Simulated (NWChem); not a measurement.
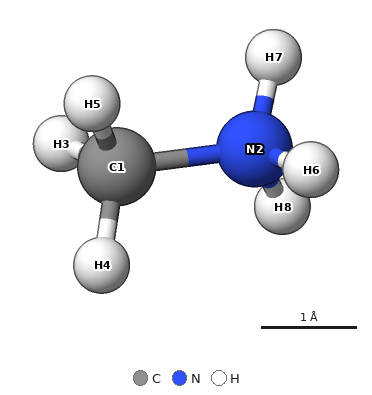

The input geometry (ball-and-stick view, seen at a tilt; atoms are numbered from 1 in the order of the input).

# CH6N (charge +1): single-point calculation

The run: single-point calculation of CH6N, charge +1. Method and program: TPSS/6-31+G*, RKS, dispersion D3(BJ) (NWChem 7.3.0).

Input
```
start a
title "CH6N"
memory stack 880 mb heap 220 mb global 1100 mb
charge 1

geometry units angstroms noautosym nocenter noautoz
  C       -0.225100       0.293000      -0.663410
  N        0.218700      -0.284600       0.644490
  H       -0.041000      -0.440800      -1.444610
  H       -1.286800       0.519400      -0.597810
  H        0.345600       1.199300      -0.851510
  H        0.065500       0.371300       1.413890
  H        1.214900      -0.515300       0.632290
  H       -0.291800      -1.142300       0.866690
end

basis spherical bse
  * library 6-31+G*
end

dft
  xc xtpss03 ctpss03
  mult 1
  disp vdw 4
  grid fine
  convergence energy 1e-08
  maxiter 100
  mulliken
  print low
end

task dft energy
```

Run as:
```bash
nwchem a.nw > a.out
```

The program's output
```
Northwest Computational Chemistry Package (NWChem) 7.3.0
             --------------------------------------------------------

           Job information
           ---------------

    nwchem branch   = 7.3.0
    use scalapack   = T
    input           = a.nw
    prefix          = a.
    data base       = ./a.db
    status          = startup
    nproc           =        1

           Memory information
           ------------------

    heap     =     28835836 doubles =      220.0 Mbytes
    stack    =    115343361 doubles =      880.0 Mbytes
    global   =    144179200 doubles =     1100.0 Mbytes (distinct from heap & stack)
    total    =    288358397 doubles =     2200.0 Mbytes
    verify   = yes
    hardfail = no

           Directory information
           ---------------------

  0 permanent = .
  0 scratch   = .

                                NWChem Input Module
                                -------------------

                                       CH6N
                                       ----

 Scaling coordinates for geometry "geometry" by  1.889725989
 (inverse scale =  0.529177249)

                             Geometry "geometry" -> ""
                             -------------------------

 Output coordinates in angstroms (scale by  1.889725989 to convert to a.u.)

  No.       Tag          Charge          X              Y              Z
 ---- ---------------- ---------- -------------- -------------- --------------
    1 C                    6.0000    -0.22510000     0.29300000    -0.66341000
    2 N                    7.0000     0.21870000    -0.28460000     0.64449000
    3 H                    1.0000    -0.04100000    -0.44080000    -1.44461000
    4 H                    1.0000    -1.28680000     0.51940000    -0.59781000
    5 H                    1.0000     0.34560000     1.19930000    -0.85151000
    6 H                    1.0000     0.06550000     0.37130000     1.41389000
    7 H                    1.0000     1.21490000    -0.51530000     0.63229000
    8 H                    1.0000    -0.29180000    -1.14230000     0.86669000

      Atomic Mass
      -----------

      C                 12.000000
      N                 14.003070
      H                  1.007825

 Effective nuclear repulsion energy (a.u.)      47.9675217663

            Nuclear Dipole moment (a.u.)
            ----------------------------
        X                 Y               Z
 ---------------- ---------------- ----------------
     0.3528118421    -0.4584475248     1.0391792184

            XYZ format geometry
            -------------------
     8
 geometry
 C                    -0.22510000     0.29300000    -0.66341000
 N                     0.21870000    -0.28460000     0.64449000
 H                    -0.04100000    -0.44080000    -1.44461000
 H                    -1.28680000     0.51940000    -0.59781000
 H                     0.34560000     1.19930000    -0.85151000
 H                     0.06550000     0.37130000     1.41389000
 H                     1.21490000    -0.51530000     0.63229000
 H                    -0.29180000    -1.14230000     0.86669000

 ==============================================================================
                                internuclear distances
 ------------------------------------------------------------------------------
       center one      |      center two      | atomic units |  angstroms
 ------------------------------------------------------------------------------
    2 N                |   1 C                |     2.82903  |     1.49706
    3 H                |   1 C                |     2.05505  |     1.08749
    4 H                |   1 C                |     2.05517  |     1.08755
    5 H                |   1 C                |     2.05491  |     1.08741
    6 H                |   2 N                |     1.93238  |     1.02257
    7 H                |   2 N                |     1.93250  |     1.02264
    8 H                |   2 N                |     1.93236  |     1.02256
 ------------------------------------------------------------------------------
                         number of included internuclear distances:          7
 ==============================================================================

 ==============================================================================
                                 internuclear angles
 ------------------------------------------------------------------------------
        center 1       |       center 2       |       center 3       |  degrees
 ------------------------------------------------------------------------------
    2 N                |   1 C                |   3 H                |   108.49
    2 N                |   1 C                |   4 H                |   108.48
    2 N                |   1 C                |   5 H                |   108.49
    3 H                |   1 C                |   4 H                |   110.43
    3 H                |   1 C                |   5 H                |   110.44
    4 H                |   1 C                |   5 H                |   110.44
    1 C                |   2 N                |   6 H                |   111.44
    1 C                |   2 N                |   7 H                |   111.43
    1 C                |   2 N                |   8 H                |   111.44
    6 H                |   2 N                |   7 H                |   107.43
    6 H                |   2 N                |   8 H                |   107.44
    7 H                |   2 N                |   8 H                |   107.44
 ------------------------------------------------------------------------------
                            number of included internuclear angles:         12
 ==============================================================================

 Summary of "ao basis" -> "" (spherical)
 ------------------------------------------------------------------------------
       Tag                 Description            Shells   Functions and Types
 ---------------- ------------------------------  ------  ---------------------
 *                          6-31+G*                   on all atoms

                                 NWChem DFT Module
                                 -----------------

                                       CH6N

                      Basis "ao basis" -> "ao basis" (spherical)
                      -----
  [basis functions not shown]

 Summary of "ao basis" -> "ao basis" (spherical)
 ------------------------------------------------------------------------------
       Tag                 Description            Shells   Functions and Types
 ---------------- ------------------------------  ------  ---------------------
 C                          6-31+G*                  8       18   4s3p1d
 N                          6-31+G*                  8       18   4s3p1d
 H                          6-31+G*                  2        2   2s

  Caching 1-el integrals
   Time after variat. SCF:      0.1

     ---------------------------------------------
      Total Density - Mulliken Population Analysis
     ---------------------------------------------

    Atom       Charge   Shell Charges
 -----------   ------   -------------------------------------------------------
    1 C    6     6.85   2.00  0.81  2.34  0.67  0.97  0.02  0.01  0.04
    2 N    7     8.26   2.00  0.87  2.93  0.82  1.49  0.11  0.02  0.03
    3 H    1     0.60   0.44  0.16
    4 H    1     0.60   0.44  0.16
    5 H    1     0.60   0.44  0.16
    6 H    1     0.37   0.36  0.00
    7 H    1     0.37   0.36  0.00
    8 H    1     0.37   0.36  0.00
   Time prior to 1st pass:      0.1

           Memory utilization after 1st SCF pass:
           Heap Space remaining (MW):        0.00                  62
          Stack Space remaining (MW):      115.34           115342884

   convergence    iter        energy       DeltaE   RMS-Dens  Diis-err    time
 ---------------- ----- ----------------- --------- --------- ---------  ------
 d= 0,ls=0.0,diis     1    -96.1242193627 -1.44D+02  2.32D-02  1.01D+00     0.9
 d= 0,ls=0.0,diis     2    -96.0626421106  6.16D-02  1.47D-02  1.44D+00     1.5
 d= 0,ls=0.0,diis     3    -96.2287979317 -1.66D-01  2.06D-03  2.23D-02     2.1
 d= 0,ls=0.0,diis     4    -96.2305378735 -1.74D-03  8.34D-04  5.91D-03     2.7
 d= 0,ls=0.0,diis     5    -96.2312488032 -7.11D-04  6.28D-05  6.17D-06     3.4
 d= 0,ls=0.0,diis     6    -96.2312497938 -9.91D-07  7.84D-06  1.23D-07     4.1
 d= 0,ls=0.0,diis     7    -96.2312498129 -1.90D-08  5.76D-07  1.20D-09     4.7
 d= 0,ls=0.0,diis     8    -96.2312498130 -1.24D-10  1.22D-07  8.55D-11     5.3

         Total DFT energy =      -96.231249812996
      One electron energy =     -218.221264080284
           Coulomb energy =       88.368403859508
    Exchange-Corr. energy =      -14.341900225809
 Nuclear repulsion energy =       47.967521766264

    Dispersion correction =       -0.004011132676

 Numeric. integr. density =       17.999999275520

     Total iterative time =      5.2s

     ---------------------------------------------
      Total Density - Mulliken Population Analysis
     ---------------------------------------------

    Atom       Charge   Shell Charges
 -----------   ------   -------------------------------------------------------
    1 C    6     6.45   2.00  0.67  2.10  0.71  0.89  0.04  0.00  0.04
    2 N    7     7.90   2.00  0.78  2.58  0.92  1.47  0.10  0.01  0.04
    3 H    1     0.72   0.53  0.19
    4 H    1     0.72   0.53  0.19
    5 H    1     0.72   0.53  0.19
    6 H    1     0.50   0.49  0.01
    7 H    1     0.50   0.49  0.01
    8 H    1     0.50   0.49  0.01

     -------------------------------------------
      Total Density - Lowdin Population Analysis
     -------------------------------------------

    Atom       Charge   Shell Charges
 -----------   ------   -------------------------------------------------------
    1 C    6     6.34   1.99  0.55  1.91  0.40  1.23  0.07  0.11  0.08
    2 N    7     7.39   1.99  0.69  2.38  0.48  1.49  0.09  0.20  0.07
    3 H    1     0.78   0.48  0.29
    4 H    1     0.78   0.48  0.29
    5 H    1     0.78   0.48  0.29
    6 H    1     0.65   0.45  0.20
    7 H    1     0.65   0.45  0.20
    8 H    1     0.65   0.45  0.20

 Task  times  cpu:        5.3s     wall:        5.3s
 Total times  cpu:        5.4s     wall:        5.4s
```

Results in brief

```csv
quantity,value
outcome,converged
total energy,−96.231250 hartree
dispersion energy,−0.004011 hartree
hardware,"1 thread of AMD EPYC (Zen 3), 16 GiB of memory available, shared host"
wall time,6 s
peak memory,0.12 GiB
```
